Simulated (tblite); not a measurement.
Geometry relaxation of C$_{2}$H$_{2}$FO$_{3}$S (charge −1) (part 1 of 2)

C$_{2}$H$_{2}$FO$_{3}$S, charge −1, SMILES C=C(F)S(=O)(=O)[O-], computed with GFN2-xTB geometry optimisation, gas phase (tblite 0.8.0).

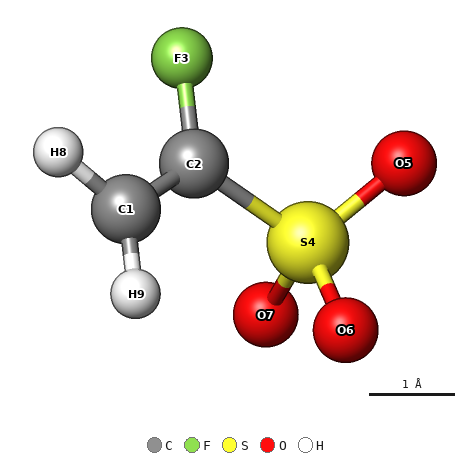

*The structure as given in the input (ball-and-stick view, seen at a tilt; atoms are numbered from 1 in the order of the input).*

Bond lengths as drawn: C–C 1.34 Å, C–F 1.34 Å, C–H 1.08 to 1.10 Å, C–S 1.77 Å and O–S 1.51 to 1.69 Å.

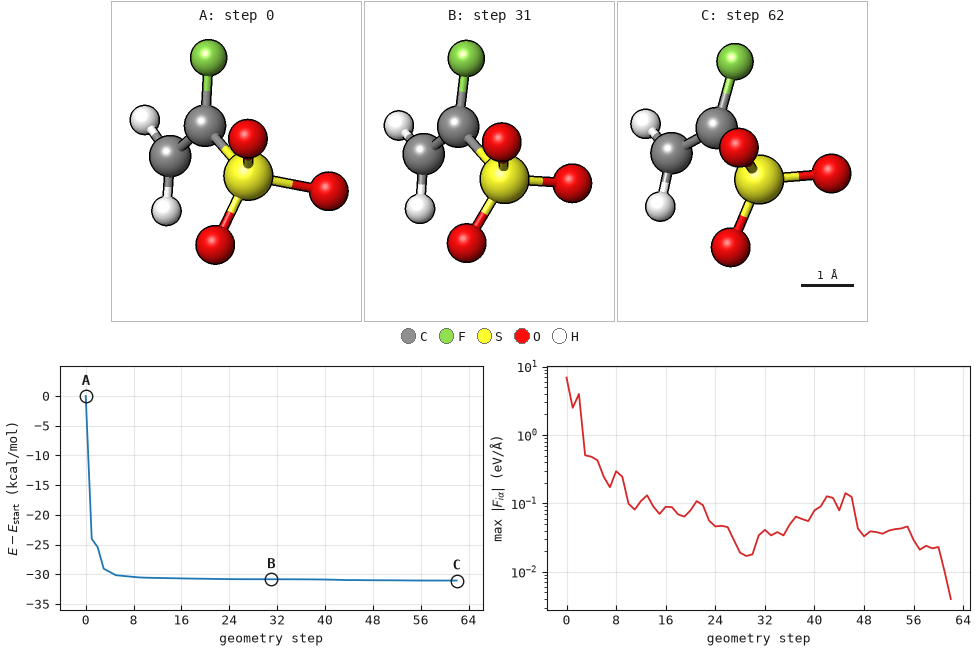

*Frames of the relaxation (ball-and-stick view, seen at a tilt) above the curves, on which the letters mark them (steps are counted from 0).*

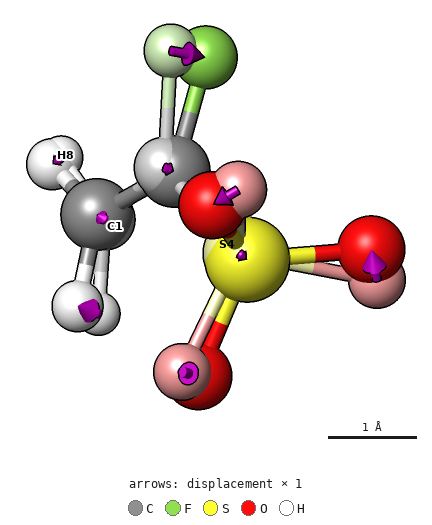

*Start (faint) and end (solid) with the displacements as pink arrows, at true length (ball-and-stick view, seen at a tilt). The two geometries are laid on each other by the best rigid fit.*

After 62 geometry steps the energy has fallen by 31.1 kcal/mol. Largest force component: 6.9 eV/Å at the start, 0.004 eV/Å at the end. F3 moves most after the best rigid fit: 0.46 Å. By element the largest moves are F 0.46 Å, O 0.42 Å, H 0.40 Å, C 0.14 Å, S 0.12 Å. Among the contacts that change: S4–O7 1.688 → 1.456 Å, C2–S4 1.767 → 1.833 Å, S4–O5 1.515 → 1.457 Å, S4–O6 1.508 → 1.459 Å. Among the angles that change: C2–C1–H8 113.6° → 124.5°, O6–S4–O7 105.7° → 114.4°, C2–S4–O6 110.8° → 102.9°. (Atoms are counted from 1 in the order of the input.)

The input and output of the run follow.

Input file:
```
{"job": {"kind": "relax", "xc": "GFN2-xTB", "basis": "xTB"}, "charge": -1, "multiplicity": 1}
C     -1.341900    -0.675000     0.023700
C     -0.561800     0.399100    -0.130000
F     -1.035700     1.618700    -0.432200
S      1.186000     0.254100     0.087900
O      1.724500     1.555300     0.646800
O      1.516300    -0.888000     1.015700
O      1.912700    -0.130500    -1.386500
H     -2.416000    -0.467000    -0.127800
H     -0.970600    -1.660800     0.277000
```

The first line tells a small driver script what to run in tblite; the rest is the geometry in Å.

Command:
```bash
OMP_NUM_THREADS=1 python <driver script> task.json out
```

Output:
```
step      E/eV     max force
  0    -697.75472    7.276
  1    -698.79696    3.124
  2    -698.85838    4.540
  3    -699.01478    0.809
  4    -699.03836    0.550
  5    -699.06218    0.444
  6    -699.06663    0.275
  7    -699.07109    0.255
  8    -699.07503    0.295
  9    -699.07894    0.252
 10    -699.08078    0.109
 11    -699.08171    0.083
 12    -699.08248    0.110
 13    -699.08339    0.133
 14    -699.08427    0.091
 15    -699.08506    0.086
 16    -699.08589    0.104
 17    -699.08675    0.094
 18    -699.08747    0.077
 19    -699.08800    0.079
 20    -699.08853    0.083
 21    -699.08923    0.109
 22    -699.09005    0.095
 23    -699.09075    0.065
 24    -699.09117    0.056
 25    -699.09144    0.052
 26    -699.09168    0.050
 27    -699.09184    0.033
 28    -699.09192    0.024
 29    -699.09195    0.022
 30    -699.09200    0.021
 31    -699.09207    0.035
 32    -699.09217    0.041
 33    -699.09230    0.037
 34    -699.09242    0.042
 35    -699.09254    0.040
 36    -699.09270    0.050
 37    -699.09293    0.064
 38    -699.09325    0.060
 39    -699.09370    0.063
 40    -699.09429    0.088
 41    -699.09507    0.097
 42    -699.09617    0.135
 43    -699.09745    0.147
 44    -699.09820    0.098
 45    -699.09796    0.153
 46    -699.09865    0.138
 47    -699.09900    0.050
 48    -699.09916    0.034
 49    -699.09949    0.051
 50    -699.09963    0.044
 51    -699.09979    0.039
 52    -699.10000    0.047
 53    -699.10042    0.052
 54    -699.10089    0.045
 55    -699.10118    0.047
 56    -699.10128    0.033
 57    -699.10140    0.029
 58    -699.10146    0.025
 59    -699.10155    0.023
 60    -699.10160    0.025
 61    -699.10163    0.011
 62    -699.10163    0.005
```

Trajectory as extended XYZ (Å, eV, eV/Å), 51 of the 63 frames kept, from step=0 to step=62:
```
9
Properties=species:S:1:pos:R:3:forces:R:3 step=0 energy=-697.75472
C    -1.3419   -0.6750    0.0237   -0.4110   1.5110  -0.3730
C    -0.5618    0.3991   -0.1300   -0.6840  -1.3890   0.2480
F    -1.0357    1.6187   -0.4322    0.0490  -0.3200   0.0180
S     1.1860    0.2541    0.0879    6.8930  -0.9710  -2.1160
O     1.7245    1.5553    0.6468   -1.5260  -1.9150  -1.1400
O     1.5163   -0.8880    1.0157   -1.5830   1.5590  -1.1710
O     1.9127   -0.1305   -1.3865   -3.1610   1.5960   4.4910
H    -2.4160   -0.4670   -0.1278    0.4570  -0.6950   0.1780
H    -0.9706   -1.6608    0.2770   -0.0320   0.6240  -0.1340
9
Properties=species:S:1:pos:R:3:forces:R:3 step=1 energy=-698.79696
C    -1.3478   -0.6534    0.0184   -0.7940  -0.6990   0.0620
C    -0.5716    0.3792   -0.1264    1.7000   0.3710  -0.1460
F    -1.0350    1.6142   -0.4319    0.0480  -0.3480   0.0430
S     1.2845    0.2402    0.0577    1.8370  -0.5060  -1.3810
O     1.7027    1.5280    0.6305   -0.3220  -0.4680  -0.6850
O     1.4936   -0.8657    0.9990   -0.5870   0.1930  -0.2970
O     1.8675   -0.1077   -1.3223   -1.5690   1.0490   2.4900
H    -2.4094   -0.4769   -0.1253   -0.1260  -0.5120   0.1380
H    -0.9711   -1.6518    0.2751   -0.1870   0.9180  -0.2250
9
Properties=species:S:1:pos:R:3:forces:R:3 step=2 energy=-698.85838
C    -1.3663   -0.6640    0.0186    1.2350   1.6420  -0.2760
C    -0.5367    0.3831   -0.1288   -0.0400  -1.6310   0.0060
F    -1.0338    1.6056   -0.4310    0.0920  -0.1370  -0.0080
S     1.3453    0.2263    0.0212   -2.0400   0.8460   3.9670
O     1.6911    1.5120    0.6122    0.3200   0.2150  -0.4670
O     1.4761   -0.8568    0.9890   -0.0770  -0.3510  -0.0660
O     1.8238   -0.0800   -1.2545    1.0620  -0.4160  -3.2080
H    -2.4108   -0.4902   -0.1217   -0.5420  -0.3030   0.0930
H    -0.9752   -1.6300    0.2698   -0.0100   0.1350  -0.0410
9
Properties=species:S:1:pos:R:3:forces:R:3 step=4 energy=-699.03836
C    -1.3528   -0.6452    0.0151   -0.2300  -0.1710  -0.0170
C    -0.5319    0.3658   -0.1300    0.4810   0.2230  -0.1470
F    -1.0302    1.6002   -0.4305    0.2670  -0.3240   0.0330
S     1.3187    0.2324    0.0523   -0.0870  -0.0020   0.1290
O     1.6982    1.5214    0.6073    0.1070   0.1170  -0.2240
O     1.4747   -0.8672    0.9931   -0.1750  -0.2110   0.0790
O     1.8307   -0.0798   -1.2813   -0.2930   0.2920   0.1360
H    -2.4179   -0.4961   -0.1198   -0.0280  -0.2480   0.0960
H    -0.9759   -1.6253    0.2685   -0.0410   0.3230  -0.0860
9
Properties=species:S:1:pos:R:3:forces:R:3 step=5 energy=-699.06218
C    -1.3546   -0.6388    0.0123    0.0390  -0.0060  -0.0340
C    -0.5126    0.3615   -0.1347   -0.2140  -0.0530  -0.0210
F    -1.0203    1.5861   -0.4291    0.2850   0.0020  -0.0500
S     1.3183    0.2310    0.0586   -0.1040   0.0740   0.4250
O     1.7024    1.5276    0.5957    0.0730  -0.0170  -0.0640
O     1.4652   -0.8773    0.9964   -0.1050   0.0170  -0.0190
O     1.8153   -0.0650   -1.2736   -0.0500   0.0570  -0.2790
H    -2.4221   -0.5090   -0.1154    0.0210  -0.0920   0.0500
H    -0.9780   -1.6102    0.2646    0.0530   0.0170  -0.0100
9
Properties=species:S:1:pos:R:3:forces:R:3 step=6 energy=-699.06663
C    -1.3542   -0.6374    0.0111   -0.0600  -0.0990  -0.0170
C    -0.5119    0.3596   -0.1358   -0.1340   0.0140   0.0150
F    -1.0140    1.5833   -0.4295    0.2450   0.0990  -0.0750
S     1.3167    0.2312    0.0635   -0.0550   0.0640   0.1380
O     1.7046    1.5293    0.5928    0.0570  -0.0290   0.0070
O     1.4618   -0.8796    0.9973   -0.0750   0.0230   0.0170
O     1.8108   -0.0607   -1.2745   -0.0830   0.0440  -0.1260
H    -2.4227   -0.5130   -0.1138    0.0280  -0.0670   0.0340
H    -0.9776   -1.6069    0.2637    0.0790  -0.0480   0.0080
9
Properties=species:S:1:pos:R:3:forces:R:3 step=7 energy=-699.07109
C    -1.3554   -0.6382    0.0097   -0.0480  -0.0990  -0.0010
C    -0.5134    0.3581   -0.1365   -0.0420   0.0230   0.0590
F    -1.0025    1.5830   -0.4317    0.1720   0.1650  -0.0910
S     1.3139    0.2324    0.0688   -0.0040  -0.0130  -0.1530
O     1.7083    1.5309    0.5905    0.0320  -0.0330   0.0780
O     1.4569   -0.8819    0.9992   -0.0450   0.0660   0.0120
O     1.8039   -0.0551   -1.2766   -0.1280   0.0330   0.0680
H    -2.4228   -0.5185   -0.1115   -0.0310  -0.0500   0.0070
H    -0.9754   -1.6048    0.2629    0.0930  -0.0920   0.0220
9
Properties=species:S:1:pos:R:3:forces:R:3 step=9 energy=-699.07894
C    -1.3583   -0.6437    0.0069    0.0100   0.0150   0.0210
C    -0.5192    0.3565   -0.1338    0.0950   0.0690   0.0710
F    -0.9705    1.5917   -0.4415    0.0150   0.0610  -0.0570
S     1.3069    0.2353    0.0733   -0.0110  -0.0580  -0.2450
O     1.7165    1.5305    0.5910   -0.0250  -0.0390   0.1210
O     1.4453   -0.8813    1.0025    0.0200   0.0670  -0.0190
O     1.7844   -0.0442   -1.2795   -0.0990  -0.0350   0.1240
H    -2.4261   -0.5323   -0.1071   -0.0660  -0.0560  -0.0340
H    -0.9654   -1.6066    0.2630    0.0590  -0.0260   0.0180
9
Properties=species:S:1:pos:R:3:forces:R:3 step=10 energy=-699.08078
C    -1.3586   -0.6450    0.0066    0.0300   0.0610   0.0240
C    -0.5203    0.3575   -0.1315    0.0630   0.0500   0.0450
F    -0.9610    1.5958   -0.4456   -0.0210  -0.0030  -0.0340
S     1.3042    0.2355    0.0719   -0.0130   0.0230  -0.0990
O     1.7181    1.5289    0.5938   -0.0450  -0.0630   0.0770
O     1.4426   -0.8790    1.0025    0.0320   0.0070  -0.0120
O     1.7778   -0.0426   -1.2800   -0.0570  -0.0570   0.0270
H    -2.4282   -0.5370   -0.1066   -0.0200  -0.0610  -0.0360
H    -0.9611   -1.6081    0.2636    0.0310   0.0420   0.0080
9
Properties=species:S:1:pos:R:3:forces:R:3 step=11 energy=-699.08171
C    -1.3581   -0.6446    0.0070    0.0230   0.0600   0.0230
C    -0.5200    0.3590   -0.1296    0.0180   0.0340   0.0190
F    -0.9576    1.5978   -0.4480   -0.0300  -0.0230  -0.0220
S     1.3029    0.2363    0.0701   -0.0220  -0.0370   0.0430
O     1.7177    1.5266    0.5966   -0.0290  -0.0090   0.0520
O     1.4423   -0.8776    1.0021    0.0260   0.0000  -0.0350
O     1.7743   -0.0435   -1.2803   -0.0290  -0.0510  -0.0520
H    -2.4293   -0.5399   -0.1072    0.0250  -0.0560  -0.0320
H    -0.9587   -1.6082    0.2640    0.0180   0.0810   0.0030
9
Properties=species:S:1:pos:R:3:forces:R:3 step=12 energy=-699.08248
C    -1.3574   -0.6431    0.0078    0.0170   0.0480   0.0190
C    -0.5192    0.3609   -0.1278   -0.0350   0.0140  -0.0030
F    -0.9563    1.5988   -0.4501   -0.0290  -0.0210  -0.0160
S     1.3018    0.2358    0.0689   -0.0030   0.0190   0.1080
O     1.7168    1.5249    0.5998   -0.0260  -0.0200   0.0070
O     1.4428   -0.8766    1.0011    0.0220  -0.0540  -0.0130
O     1.7714   -0.0452   -1.2810   -0.0170  -0.0350  -0.0810
H    -2.4295   -0.5429   -0.1084    0.0520  -0.0430  -0.0290
H    -0.9567   -1.6066    0.2645    0.0180   0.0910   0.0070
9
Properties=species:S:1:pos:R:3:forces:R:3 step=14 energy=-699.08427
C    -1.3555   -0.6375    0.0107   -0.0100  -0.0160   0.0020
C    -0.5185    0.3663   -0.1239   -0.0720   0.0110  -0.0270
F    -0.9533    1.6006   -0.4565   -0.0310   0.0320  -0.0140
S     1.2992    0.2347    0.0695    0.0150  -0.0110   0.0790
O     1.7140    1.5207    0.6072    0.0160   0.0050  -0.0450
O     1.4443   -0.8787    0.9987    0.0100  -0.0900   0.0020
O     1.7607   -0.0492   -1.2843   -0.0170   0.0290  -0.0080
H    -2.4276   -0.5535   -0.1128    0.0400   0.0090  -0.0300
H    -0.9499   -1.5975    0.2662    0.0480   0.0310   0.0410
9
Properties=species:S:1:pos:R:3:forces:R:3 step=15 energy=-699.08506
C    -1.3549   -0.6351    0.0120   -0.0110  -0.0350  -0.0070
C    -0.5195    0.3691   -0.1226   -0.0420   0.0190  -0.0200
F    -0.9515    1.6023   -0.4603   -0.0370   0.0480  -0.0140
S     1.2981    0.2337    0.0714    0.0040  -0.0310   0.0080
O     1.7134    1.5191    0.6097    0.0340   0.0020  -0.0430
O     1.4449   -0.8821    0.9978    0.0050  -0.0700  -0.0010
O     1.7541   -0.0498   -1.2858   -0.0180   0.0490   0.0520
H    -2.4259   -0.5592   -0.1155    0.0030   0.0280  -0.0340
H    -0.9450   -1.5919    0.2680    0.0620  -0.0090   0.0590
9
Properties=species:S:1:pos:R:3:forces:R:3 step=16 energy=-699.08589
C    -1.3544   -0.6332    0.0132   -0.0010  -0.0390  -0.0160
C    -0.5214    0.3724   -0.1216   -0.0020   0.0230  -0.0040
F    -0.9502    1.6049   -0.4646   -0.0410   0.0420  -0.0110
S     1.2966    0.2320    0.0740   -0.0140  -0.0220  -0.0580
O     1.7136    1.5174    0.6115    0.0450  -0.0190  -0.0300
O     1.4455   -0.8869    0.9967   -0.0050  -0.0400  -0.0050
O     1.7468   -0.0495   -1.2865   -0.0130   0.0530   0.0890
H    -2.4242   -0.5646   -0.1190   -0.0310   0.0350  -0.0360
H    -0.9387   -1.5864    0.2711    0.0630  -0.0340   0.0700
9
Properties=species:S:1:pos:R:3:forces:R:3 step=17 energy=-699.08675
C    -1.3537   -0.6318    0.0142    0.0090  -0.0300  -0.0230
C    -0.5240    0.3763   -0.1206    0.0310   0.0180   0.0140
F    -0.9501    1.6084   -0.4693   -0.0400   0.0140  -0.0030
S     1.2947    0.2299    0.0766   -0.0310  -0.0120  -0.0880
O     1.7145    1.5149    0.6129    0.0520  -0.0330  -0.0040
O     1.4461   -0.8928    0.9952   -0.0240   0.0040  -0.0170
O     1.7394   -0.0484   -1.2864   -0.0020   0.0420   0.0840
H    -2.4227   -0.5696   -0.1235   -0.0440   0.0290  -0.0330
H    -0.9308   -1.5810    0.2759    0.0480  -0.0320   0.0700
9
Properties=species:S:1:pos:R:3:forces:R:3 step=19 energy=-699.08800
C    -1.3519   -0.6312    0.0144    0.0150  -0.0020  -0.0200
C    -0.5275    0.3822   -0.1187    0.0220  -0.0110   0.0240
F    -0.9541    1.6132   -0.4752   -0.0220  -0.0450   0.0100
S     1.2910    0.2271    0.0784   -0.0160   0.0250  -0.0230
O     1.7183    1.5096    0.6145    0.0470  -0.0280   0.0330
O     1.4460   -0.9003    0.9916   -0.0640   0.0400  -0.0230
O     1.7315   -0.0461   -1.2846    0.0180   0.0050  -0.0290
H    -2.4215   -0.5737   -0.1319    0.0060  -0.0030  -0.0160
H    -0.9182   -1.5748    0.2864   -0.0060   0.0180   0.0430
9
Properties=species:S:1:pos:R:3:forces:R:3 step=20 energy=-699.08853
C    -1.3508   -0.6315    0.0137    0.0120   0.0060  -0.0090
C    -0.5282    0.3840   -0.1175   -0.0020  -0.0200   0.0140
F    -0.9572    1.6137   -0.4766   -0.0130  -0.0520   0.0100
S     1.2893    0.2267    0.0779    0.0100   0.0330   0.0240
O     1.7212    1.5068    0.6156    0.0390  -0.0100   0.0380
O     1.4442   -0.9018    0.9896   -0.0750   0.0300  -0.0180
O     1.7300   -0.0451   -1.2842    0.0180  -0.0050  -0.0790
H    -2.4211   -0.5742   -0.1354    0.0390  -0.0170  -0.0070
H    -0.9140   -1.5727    0.2917   -0.0280   0.0360   0.0260
9
Properties=species:S:1:pos:R:3:forces:R:3 step=21 energy=-699.08923
C    -1.3493   -0.6317    0.0127    0.0080   0.0100   0.0100
C    -0.5288    0.3860   -0.1156   -0.0260  -0.0210  -0.0040
F    -0.9610    1.6135   -0.4785   -0.0050  -0.0410   0.0050
S     1.2874    0.2268    0.0772    0.0420   0.0330   0.0600
O     1.7258    1.5031    0.6181    0.0270   0.0110   0.0350
O     1.4403   -0.9033    0.9868   -0.0760   0.0060  -0.0080
O     1.7278   -0.0435   -1.2848    0.0110  -0.0080  -0.1080
H    -2.4198   -0.5757   -0.1402    0.0660  -0.0300   0.0010
H    -0.9089   -1.5692    0.2992   -0.0470   0.0390   0.0080
9
Properties=species:S:1:pos:R:3:forces:R:3 step=22 energy=-699.09005
C    -1.3472   -0.6317    0.0118    0.0060   0.0100   0.0340
C    -0.5296    0.3885   -0.1130   -0.0370  -0.0110  -0.0240
F    -0.9651    1.6127   -0.4815   -0.0030  -0.0110  -0.0070
S     1.2855    0.2273    0.0766    0.0640   0.0230   0.0670
O     1.7325    1.4984    0.6221    0.0150   0.0270   0.0240
O     1.4335   -0.9055    0.9830   -0.0630  -0.0200   0.0000
O     1.7236   -0.0411   -1.2868    0.0000  -0.0020  -0.0940
H    -2.4173   -0.5793   -0.1465    0.0750  -0.0370   0.0060
H    -0.9025   -1.5634    0.3091   -0.0570   0.0200  -0.0060
9
Properties=species:S:1:pos:R:3:forces:R:3 step=24 energy=-699.09117
C    -1.3436   -0.6305    0.0125    0.0130   0.0090   0.0460
C    -0.5310    0.3930   -0.1099    0.0010   0.0210  -0.0300
F    -0.9692    1.6124   -0.4880   -0.0110   0.0350  -0.0270
S     1.2845    0.2282    0.0771    0.0190  -0.0050  -0.0020
O     1.7433    1.4924    0.6296    0.0090   0.0100   0.0020
O     1.4205   -0.9108    0.9776   -0.0130  -0.0250  -0.0030
O     1.7139   -0.0365   -1.2920   -0.0050   0.0200   0.0130
H    -2.4109   -0.5888   -0.1559    0.0250  -0.0240   0.0050
H    -0.8939   -1.5534    0.3238   -0.0370  -0.0420  -0.0050
9
Properties=species:S:1:pos:R:3:forces:R:3 step=25 energy=-699.09144
C    -1.3425   -0.6298    0.0140    0.0160   0.0090   0.0350
C    -0.5314    0.3946   -0.1100    0.0180   0.0250  -0.0180
F    -0.9699    1.6133   -0.4903   -0.0130   0.0290  -0.0270
S     1.2848    0.2283    0.0776   -0.0120  -0.0060  -0.0230
O     1.7457    1.4914    0.6314    0.0100  -0.0070  -0.0010
O     1.4173   -0.9127    0.9764    0.0020  -0.0120  -0.0100
O     1.7112   -0.0350   -1.2932    0.0010   0.0220   0.0410
H    -2.4087   -0.5920   -0.1577    0.0000  -0.0130   0.0050
H    -0.8929   -1.5520    0.3266   -0.0230  -0.0470   0.0000
9
Properties=species:S:1:pos:R:3:forces:R:3 step=26 energy=-699.09168
C    -1.3412   -0.6291    0.0160    0.0130   0.0070   0.0180
C    -0.5315    0.3962   -0.1106    0.0230   0.0200  -0.0040
F    -0.9711    1.6145   -0.4926   -0.0100   0.0120  -0.0250
S     1.2850    0.2284    0.0780   -0.0320  -0.0030  -0.0270
O     1.7478    1.4905    0.6328    0.0090  -0.0190  -0.0010
O     1.4147   -0.9144    0.9751    0.0110   0.0010  -0.0150
O     1.7096   -0.0336   -1.2937    0.0090   0.0190   0.0450
H    -2.4067   -0.5946   -0.1590   -0.0150  -0.0030   0.0070
H    -0.8930   -1.5519    0.3289   -0.0090  -0.0340   0.0020
9
Properties=species:S:1:pos:R:3:forces:R:3 step=27 energy=-699.09184
C    -1.3401   -0.6286    0.0178    0.0060   0.0040   0.0030
C    -0.5314    0.3976   -0.1112    0.0140   0.0090   0.0060
F    -0.9727    1.6154   -0.4944   -0.0040  -0.0070  -0.0210
S     1.2848    0.2285    0.0779   -0.0290   0.0010  -0.0130
O     1.7496    1.4896    0.6337    0.0050  -0.0200   0.0030
O     1.4130   -0.9154    0.9739    0.0110   0.0060  -0.0160
O     1.7094   -0.0323   -1.2935    0.0140   0.0140   0.0260
H    -2.4053   -0.5959   -0.1597   -0.0150   0.0040   0.0110
H    -0.8938   -1.5530    0.3305    0.0000  -0.0100   0.0000
```

The GFN2-xTB geometry optimisation behind this (9 atoms in its input) took 0.77 s of wall time on one thread of Intel Xeon at 2.5 GHz, with a peak memory of 0.18 GiB. The host was shared with other jobs.
